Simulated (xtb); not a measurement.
# C2H10O2Si2 (SMILES [SiH3]COCO[SiH3]): GFN0-xTB

What is the energy change on altering one bond length of C2H10O2Si2 at GFN0-xTB? 

The calculation is run with xtb 6.7.1.

10 further runs of the same task are left out: 10 set aside as unsound or not needed.

### Step 1. The system as given

The species is C2H10O2Si2 (16 atoms), meant as a singlet with charge 0. As SMILES, `[SiH3]COCO[SiH3]`. Geometry: relaxed at GFN2-xTB. This is one conformer, not always the lowest.

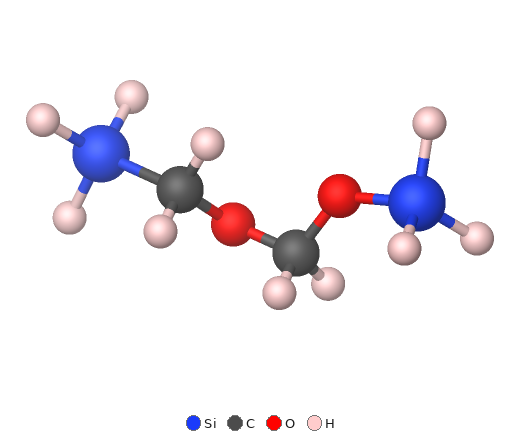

Viewed from a chosen angle; silicon blue, carbon dark grey, oxygen red, hydrogen pink.

### Step 2. Energy and forces at GFN0-xTB

The input, input.xyz:

```xyz
16

Si    -0.05028    -2.59248    -1.66318
C     -0.25261    -0.79485    -1.07285
O     -0.47313    -0.88535     0.33168
C     -0.61969     0.33323     0.95408
O      0.55511     1.06471     0.91862
Si     0.84295     2.55433     1.48167
H     -1.25824    -3.33773    -1.31399
H      1.12524    -3.17818    -1.02409
H      0.12329    -2.56335    -3.11984
H      0.63678    -0.18826    -1.27163
H     -1.10493    -0.28509    -1.54249
H     -1.42796     0.92215     0.47692
H     -0.90197     0.11486     1.99239
H      2.22581     2.69789     1.06462
H     -0.06200     3.52585     0.85658
H      0.64164     2.61228     2.93151
```

Run with:

```console
xtb --gfn 0 --grad -- input.xyz | tee input.out
```

Log:

```text
* xtb version 6.7.1
[...]
          :  # basis functions                  56          :
[...]
          :  # electrons                        38          :
[...]
 Zeroth order Hamiltonian       ...        0 min,  0.001 sec ( 10.737%)
[...]
         ::                     SUMMARY                     ::
         :::::::::::::::::::::::::::::::::::::::::::::::::::::
         :: total energy             -20.008395882377 Eh    ::
         :: gradient norm              0.042950472329 Eh/a0 ::
         :: HOMO-LUMO gap              4.834840414978 eV    ::
         ::.................................................::
         :: H0 energy                -20.027885778164 Eh    ::
         :: repulsion energy           0.183313660396 Eh    ::
         :: electrostat energy        -0.122953017424 Eh    ::
         :: -> Gsolv                   0.000000000000 Eh    ::
         ::    -> Gsasa                0.000000000000 Eh    ::
         ::    -> Gshift               0.000000000000 Eh    ::
         :: dispersion energy         -0.004591638765 Eh    ::
         :: short-range corr.         -0.036279108419 Eh    ::
         :: add. restraining           0.000000000000 Eh    ::
         :: total charge               0.000000000000 e     ::
         :::::::::::::::::::::::::::::::::::::::::::::::::::::
[...]
        19        2.0000           -0.4082762             -11.1098 (HOMO)
        20                         -0.2305991              -6.2749 (LUMO)
[...]
     #   Z          covCN         q      C6AA      α(0)
     1  14 Si       3.645     0.496   137.840    21.728
     2   6 C        3.602    -0.195    27.815     7.703
     3   8 O        1.716    -0.378    20.245     6.088
     4   6 C        3.648     0.428    16.539     5.907
     5   8 O        1.622    -0.586    24.662     6.716
     6  14 Si       3.593     0.593   135.089    21.552
     7   1 H        0.919    -0.088     5.157     3.552
     8   1 H        0.919    -0.084     5.038     3.510
     9   1 H        0.917    -0.110     5.917     3.804
    10   1 H        0.924     0.129     1.540     1.941
    11   1 H        0.923     0.090     1.881     2.145
    12   1 H        0.922    -0.015     3.324     2.851
    13   1 H        0.923     0.003     2.999     2.708
    14   1 H        0.921    -0.079     4.876     3.453
[...]
     #   Z sym  total        # sym  WBO       # sym  WBO       # sym  WBO
 ---------------------------------------------------------------------------
     1  14 Si   3.748 --     2 C    0.941     8 H    0.895     7 H    0.894
                             9 H    0.892
     2   6 C    3.870 --     3 O    0.980    10 H    0.946    11 H    0.945
                             1 Si   0.941
     3   8 O    2.143 --     4 C    1.001     2 C    0.980
     4   6 C    3.930 --     3 O    1.001    13 H    0.961     5 O    0.960
                            12 H    0.957
     5   8 O    2.277 --     6 Si   1.196     4 C    0.960
     6  14 Si   3.939 --     5 O    1.196    16 H    0.895    15 H    0.894
                            14 H    0.890
     7   1 H    0.911 --     1 Si   0.894
     8   1 H    0.911 --     1 Si   0.895
     9   1 H    0.908 --     1 Si   0.892
[...]
          | TOTAL ENERGY              -20.008395882377 Eh   |
          | GRADIENT NORM               0.042950472329 Eh/α |
          | HOMO-LUMO GAP               4.834840414978 eV   |
           -------------------------------------------------
[...]
```

Standard error:

```text
normal termination of xtb
```

It took 0.046 s on 1 thread of Intel Xeon Platinum 8259CL at 2.50GHz (Skylake/Cascade Lake), shared host.

### Step 3. The distorted shape, same level

The input, detailed.inp:

```
$chrg 0
$spin 0
$end
```

The input, in.coord:

```
$coord angs
     0.2053790    -2.7453860    -1.5223080  Si
     0.0030490    -0.9477560    -0.9319780  C
    -0.2174710    -1.0382560     0.4725520  O
    -0.3640310     0.1803240     1.0949520  C
     0.8107690     0.9118040     1.0594920  O
     1.0986090     2.4014240     1.6225420  Si
    -1.0025810    -3.4906360    -1.1731180  H
     1.3808990    -3.3310860    -0.8832180  H
     0.3789490    -2.7162560    -2.9789680  H
     0.8924390    -0.3411660    -1.1307580  H
    -1.1049300    -0.2850900    -1.5424900  H
    -1.1723010     0.7692440     0.6177920  H
    -0.6463110    -0.0380460     2.1332620  H
     2.4814690     2.5449840     1.2054920  H
     0.1936590     3.3729440     0.9974520  H
     0.8972990     2.4593740     3.0723820  H
$end
```

Run with:

```console
xtb --input detailed.inp --grad --json --gfn 0 -P 1 -- in.coord | tee run.log
```

Log, shortened:

```text
* xtb version 6.7.1
[...]
          :  # basis functions                  56          :
[...]
          :  # electrons                        38          :
[...]
 Zeroth order Hamiltonian       ...        0 min,  0.001 sec ( 10.814%)
[...]
         ::                     SUMMARY                     ::
         :::::::::::::::::::::::::::::::::::::::::::::::::::::
         :: total energy             -19.980578499880 Eh    ::
         :: gradient norm              0.085701342792 Eh/a0 ::
         :: HOMO-LUMO gap              4.914744269170 eV    ::
         ::.................................................::
         :: H0 energy                -19.982852206569 Eh    ::
         :: repulsion energy           0.166793399057 Eh    ::
         :: electrostat energy        -0.123282601355 Eh    ::
         :: -> Gsolv                   0.000000000000 Eh    ::
         ::    -> Gsasa                0.000000000000 Eh    ::
         ::    -> Gshift               0.000000000000 Eh    ::
         :: dispersion energy         -0.004820501210 Eh    ::
         :: short-range corr.         -0.036416589802 Eh    ::
         :: add. restraining           0.000000000000 Eh    ::
         :: total charge               0.000000000000 e     ::
         :::::::::::::::::::::::::::::::::::::::::::::::::::::
[...]
        19        2.0000           -0.4108502             -11.1798 (HOMO)
        20                         -0.2302366              -6.2651 (LUMO)
[...]
          | TOTAL ENERGY              -19.980578499880 Eh   |
          | GRADIENT NORM               0.085701342792 Eh/α |
          | HOMO-LUMO GAP               4.914744269170 eV   |
           -------------------------------------------------
[...]
```

Standard error:

```text
normal termination of xtb
```

Run time: 0.046 s. Hardware: 1 thread of Intel Xeon Platinum 8259CL at 2.50GHz (Skylake/Cascade Lake), shared host.

### Step 4. Summary of results

Level: GFN0-xTB.

| quantity | value |
| --- | --- |
| first shape: total energy | -20.00840 Eh |
| first shape: dipole moment | 1.36 D |
| first shape: HOMO energy | -11.11 eV |
| first shape: LUMO energy | -6.27 eV |
| first shape: HOMO–LUMO gap | 4.83 eV |
| first shape: dispersion energy | -12.06 kJ/mol |
| first shape: largest force on an atom | 1.252 eV/Å |
| first shape: mean polarisability (D4 model) | 101.1 bohr³ |
| distorted shape: total energy | -19.98058 Eh |
| distorted shape: dipole moment | 0.79 D |
| distorted shape: HOMO energy | -11.18 eV |
| distorted shape: LUMO energy | -6.27 eV |
| distorted shape: HOMO–LUMO gap | 4.91 eV |
| distorted shape: dispersion energy | -12.66 kJ/mol |
| distorted shape: largest force on an atom | 3.065 eV/Å |
| distorted shape: mean polarisability (D4 model) | 104.1 bohr³ |
| energy change with the C2–H11 bond stretched from 1.099 to 1.428 Å | 0.757 eV |

In words: With the C2–H11 bond stretched from 1.099 to 1.428 Å the energy rises by 0.76 eV (73.0 kJ/mol). The first shape isn't relaxed at this level, so the change isn't measured from a minimum. The largest force (first shape) is 1.25 eV/Å: the shape isn't a stationary point for this species at this level.
